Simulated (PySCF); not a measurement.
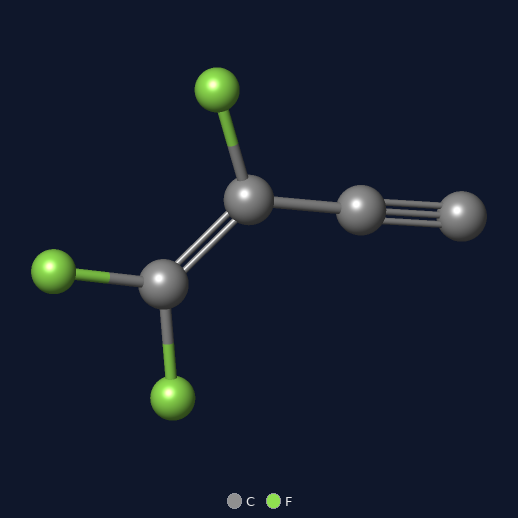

State: charge −1, singlet. Computed geometry: GFN2-xTB optimisation. No frequency run is at hand to confirm it as a minimum. Method: PBE0/def2-SVPD, gas phase (PySCF 2.14.0).

What is the mean static polarisability?

Answer. 63.7 bohr³.

What is the HOMO energy (Kohn–Sham orbital)?

Answer. −1.64 eV.

Cost: the TDDFT PBE0/def2-SVPD run behind this (7 atoms in its input) took 12 s on one thread of Arm Neoverse V2, with a peak memory of 0.63 GiB. The host was shared with other jobs, which can slow a run.
